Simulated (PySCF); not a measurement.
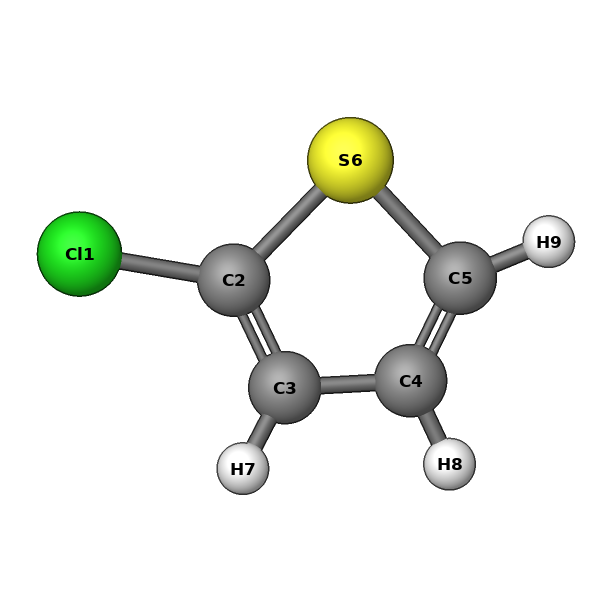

The questions are on isotropic NMR shieldings of the C atoms. Geometry: a frame of a GFN2-xTB molecular-dynamics simulation, not a minimum. Method: GIAO PBE0/pcSseg-1 NMR shielding, non-relativistic, gas phase (PySCF 2.14.0).

**Which C atom is the most shielded (lowest chemical shift)?**

C4 (67.8 ppm).

**Which C atom is the least shielded (highest chemical shift)?**

C2 (6.5 ppm).

**How wide is the range of C shifts?**

61.3 ppm.

Give the isotropic NMR shieldings of the C atoms atom by atom.

```tsv
atom	σ (ppm)
C2	6.5
C3	53.6
C4	67.8
C5	48.5
```

Run time: the PBE0/pcSseg-1 NMR shielding run behind this (9 atoms in its input) took 26 s on one thread (processor not recorded).
